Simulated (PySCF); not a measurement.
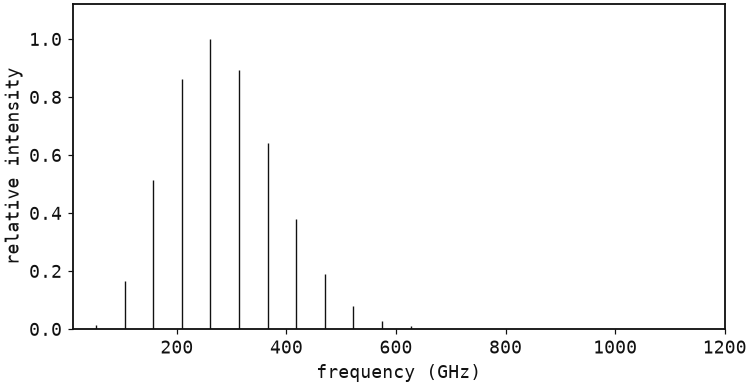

Simulated rotational absorption lines between 10 and 1200 GHz at 20 K: rigid rotor with the equilibrium constants and dipole of one optimised conformer (PBE0-D3(BJ)/def2-SVP, PySCF), commonest isotopes; no centrifugal distortion, hyperfine structure, internal rotation or nuclear-spin weights; lines within 1 MHz of each other are summed.

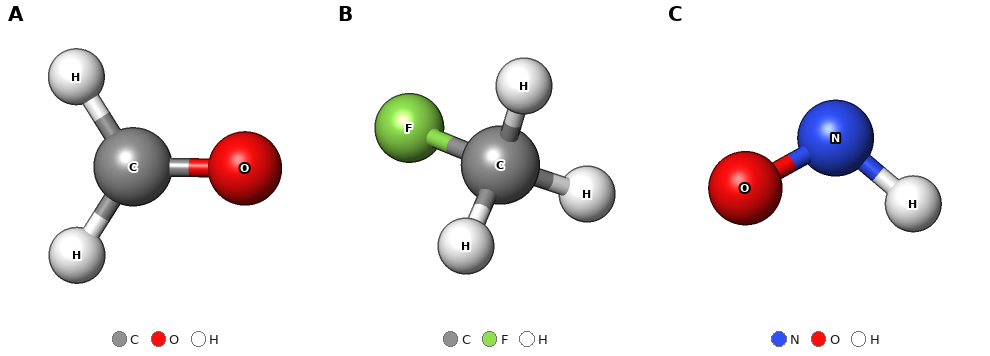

Which molecule gives this spectrum? Choose among the lettered structures.

Answer. Structure B, CH₃F, SMILES CF. Rotational constants A, B, C = 155.7, 26.12, 26.12 GHz, |μa|, |μb|, |μc| = 1.74, 0.00, 0.00 D.

Note: coarse grid, loose stop and no frequency check, small forces are noise and the end may be a saddle.

Run times: 3 timed runs behind this (PBE0-D3(BJ)/def2-SVP geometry optimisation; inputs of 3 to 5 atoms) took 1.7 to 2.8 s of wall time each, on one thread of Arm Neoverse V1 or Arm Neoverse V2. The hosts were shared with other jobs, which can slow a run.
